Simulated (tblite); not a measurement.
# BSnH4ClO (SMILES [BH2][SnH]([OH])[Cl]) at GFN1-xTB

What is the energy difference between two shapes of BSnH4ClO at GFN1-xTB? 

Program for the calculation: tblite 0.8.0.

32 further runs of the same task are left out: 32 set aside as unsound or not needed.

**1. Starting point**

The species is BSnH4ClO (8 atoms), meant as a singlet with charge 0. SMILES: `[BH2][SnH]([OH])[Cl]`. Geometry: optimised at GFN1-xTB. This is one conformer, not always the lowest.

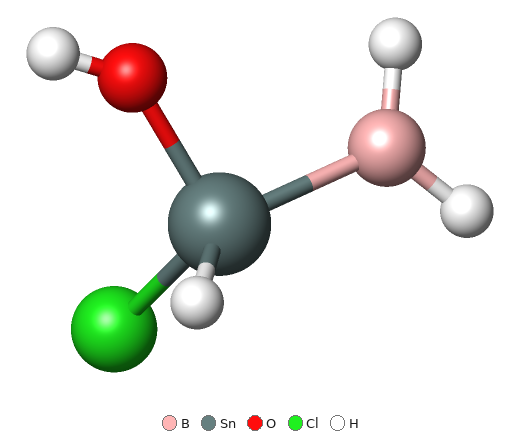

Viewed from a chosen angle; boron pink, tin teal, oxygen red, chlorine green, hydrogen white.

**2. The harmonic vibrations at GFN1-xTB**

start.xyz

```xyz
8

B     -0.695331     1.542385    -0.092861
Sn     0.511955    -0.287309    -0.356362
O      0.113757    -1.181112     1.326098
Cl    -0.298073    -1.643865    -2.085932
H     -0.642045     2.395054    -0.902278
H     -1.377803     1.660828     0.856569
H      2.185532    -0.441819    -0.455532
H      0.201997    -2.044163     1.710308
```

run.py

```python
import json
import numpy as np
from tblite.interface import Calculator
from tblite.interface import symbols_to_numbers
from ase.data import atomic_masses

symbols = list(map(str, np.loadtxt("start.xyz", skiprows=2, usecols=0, dtype=str, ndmin=1)))
numbers = np.array(symbols_to_numbers(symbols))
positions = np.loadtxt("start.xyz", skiprows=2, usecols=(1, 2, 3), ndmin=2) / 0.529177210903

tb = Calculator("GFN1-xTB", numbers, positions, charge=0, uhf=0)
tb.set("verbosity", 0)
tb.set("accuracy", 0.01)
sp = tb.singlepoint()
h = 0.005  # bohr
n = positions.size
H, D = np.zeros((n, n)), np.zeros((n, 3))
for a in range(n):
    g, d = [], []
    for sign in (1, -1):
        x = positions.ravel().copy()
        x[a] += sign * h
        tb.update(x.reshape(-1, 3))
        y = tb.singlepoint()
        g.append(y.get('gradient').ravel())
        d.append(y.get('dipole'))
    H[a], D[a] = (g[0] - g[1]) / (2 * h), (d[0] - d[1]) / (2 * h)
mass = np.repeat(atomic_masses[numbers], 3)
H = (H + H.T) / 2 / np.sqrt(np.outer(mass, mass))
# project out translations and rotations
com = positions - atomic_masses[numbers] @ positions / atomic_masses[numbers].sum()
T = [np.tile(v, len(numbers)) for v in np.eye(3)] + [np.cross(com, v).ravel() for v in np.eye(3)]
U, sv, _ = np.linalg.svd((np.array(T) * np.sqrt(mass)).T)
Q = U[:, (sv > 1e-3 * sv.max()).sum():]
w, V = np.linalg.eigh(Q.T @ H @ Q)
freq = np.sign(w) * np.sqrt(np.abs(w)) * 5140.487
inten = (((Q @ V).T / np.sqrt(mass)) @ D) ** 2
inten = inten.sum(axis=1) * 974.88
print(f"E = {sp.get('energy'):.8f} Eh, max gradient {np.abs(sp.get('gradient')).max():.2e} Eh/bohr")
print("mode   frequency/cm^-1   IR/(km/mol)")
for i, (v, s) in enumerate(zip(freq, inten), 1):
    print(f"{i:4d} {v:14.2f} {s:14.3f}")
zpe = freq[freq > 0].sum() / 2 / 219474.63
print(f"imaginary modes: {(freq < -10).sum()}, zero-point energy {zpe:.6f} Eh = {zpe * 2625.4996:.4f} kJ/mol")
out = {k: np.asarray(sp.get(k)).tolist() for k in ("energy", "gradient", "charges", "dipole", "orbital-energies", "orbital-occupations")}
out.update(symbols=symbols, positions=(positions * 0.529177210903).tolist(), frequencies=freq.tolist(), intensities=inten.tolist(), zpe=zpe)
json.dump(out, open("results.json", "w"))
```

Launch:

```
$ python run.py
```

Log:

```text
E = -14.98270603 Eh, max gradient 2.14e-05 Eh/bohr
mode   frequency/cm^-1   IR/(km/mol)
   1          82.44          2.823
   2          97.71          2.205
   3         120.60         14.456
   4         129.01         10.988
   5         244.24        213.221
   6         329.79        120.321
   7         399.67        281.394
   8         489.95        133.403
   9         506.01        110.723
  10         540.11          2.862
  11         562.69         98.357
  12         650.12          8.005
  13         748.71          3.960
  14        1127.04        233.183
  15        1790.09        794.797
  16        2569.36        130.174
  17        2638.30        121.752
  18        3802.05         45.625
imaginary modes: 0, zero-point energy 0.038337 Eh = 100.6532 kJ/mol
```

Run time: 0.98 s. Hardware: 1 thread of Intel Xeon at 2.50GHz (Skylake/Cascade Lake), shared host.

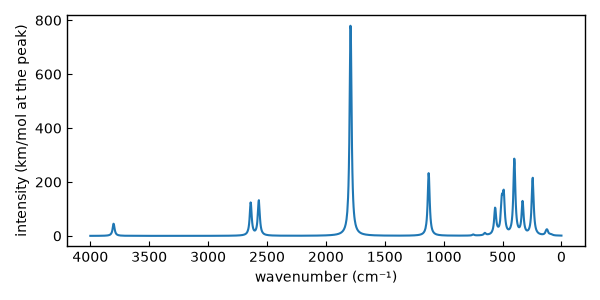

Harmonic infrared spectrum, unscaled, lines broadened by 10 cm⁻¹.

**3. The distorted shape: energy and forces at GFN1-xTB**

start.xyz

```xyz
8

B     -0.554574     1.588528    -0.239233
Sn     0.634876    -0.264342    -0.341603
O      0.278026    -1.237032     1.340257
Cl    -0.310474    -1.660722    -1.946533
H     -0.313594     2.468878    -0.957003
H     -1.585520     1.621900     0.608270
H      2.338826    -0.371992    -0.605073
H      0.453546    -2.175682     1.367267
```

script.py

```python
import json
import numpy as np
from ase.io import read
from tblite.ase import TBLite
from ase.units import Hartree
from ase.units import Debye

atoms = read("start.xyz")
start = atoms.get_positions()

atoms.calc = TBLite(method="GFN1-xTB", charge=0, accuracy=0.1, spin_polarization=1.0)
print(f"Energy: {atoms.get_potential_energy() / Hartree:.6f} Eh")
print(f"Dipole: {np.linalg.norm(atoms.get_dipole_moment()) / Debye:.4f} D")
print("Charges:", np.round(atoms.get_charges(), 4))
print("Forces (eV/angstrom):")
for a, F in zip(atoms, atoms.get_forces()):
    print(f"{a.symbol:<2} {F[0]:11.6f} {F[1]:11.6f} {F[2]:11.6f}")
json.dump(dict(energy=atoms.get_potential_energy(), forces=atoms.get_forces().tolist(), dipole=atoms.get_dipole_moment().tolist(), charges=atoms.get_charges().tolist(),
               symbols=atoms.get_chemical_symbols(), start=start.tolist(), final=atoms.positions.tolist()), open("results.json", "w"))
```

Launch:

```
$ python script.py
```

Log:

```text
------------------------------------------------------------
  cycle        total energy    energy error   density error
------------------------------------------------------------
      1     -14.82181441234  -1.4873887E+01   3.3964798E-01
      2     -14.96878014669  -1.4696573E-01   1.5326499E-01
      3     -14.97103048759  -2.2503409E-03   6.0574325E-02
      4     -14.97135540045  -3.2491287E-04   8.7005181E-03
      5     -14.97157717715  -2.2177670E-04   3.6501749E-03
      6     -14.97160637975  -2.9202599E-05   1.2381425E-03
      7     -14.97161521454  -8.8347928E-06   1.7261145E-04
      8     -14.97161538775  -1.7320372E-07   2.4616867E-05
      9     -14.97161539108  -3.3333922E-09   7.1535593E-06
     10     -14.97161539132  -2.4323832E-10   1.6938817E-06
------------------------------------------------------------

 total:                                   0.019 sec
Energy: -14.971615 Eh
Dipole: 3.5848 D
Charges: [ 0.2922  0.2756 -0.6044 -0.2214 -0.0524 -0.0468  0.0219  0.3353]
Forces (eV/angstrom):
B    -1.934199   -0.328968    1.792983
Sn    0.467095   -0.012466    0.040962
O     0.195977   -0.118817   -0.250134
Cl   -0.040236   -0.100390   -0.188313
H    -0.036183    0.310445   -0.121137
H     1.883864    0.088008   -1.586581
H    -0.438647   -0.020766    0.127727
H    -0.097672    0.182954    0.184494
```

Run time: 1.4 s. Hardware: 1 thread of Intel Xeon at 2.50GHz (Skylake/Cascade Lake), shared host; peak memory 0.09 GiB.

**4. Results**

At GFN1-xTB:

| quantity | value |
| --- | --- |
| first shape: total energy | -14.98271 Eh |
| first shape: dipole moment | 3.54 D |
| first shape: HOMO energy | -12.04 eV |
| first shape: LUMO energy | -9.40 eV |
| first shape: HOMO–LUMO gap | 2.64 eV |
| first shape: largest force on an atom | 0.001 eV/Å |
| first shape: lowest harmonic wavenumber | 82 cm⁻¹ |
| first shape: highest harmonic wavenumber | 3802 cm⁻¹ |
| first shape: zero-point energy | 100.7 kJ/mol |
| distorted shape: total energy | -14.97162 Eh |
| distorted shape: dipole moment | 3.58 D |
| distorted shape: largest force on an atom | 2.658 eV/Å |
| energy change with the atoms displaced | 0.302 eV |

In words: With the atoms displaced the energy rises by 0.30 eV (29.1 kJ/mol). All 18 modes (first shape) are real, so the shape is a minimum at this level. Mulliken charges (first shape) run from -0.61 on O3 to +0.34 on H8. Mulliken charges (distorted shape) run from -0.60 on O3 to +0.34 on H8.
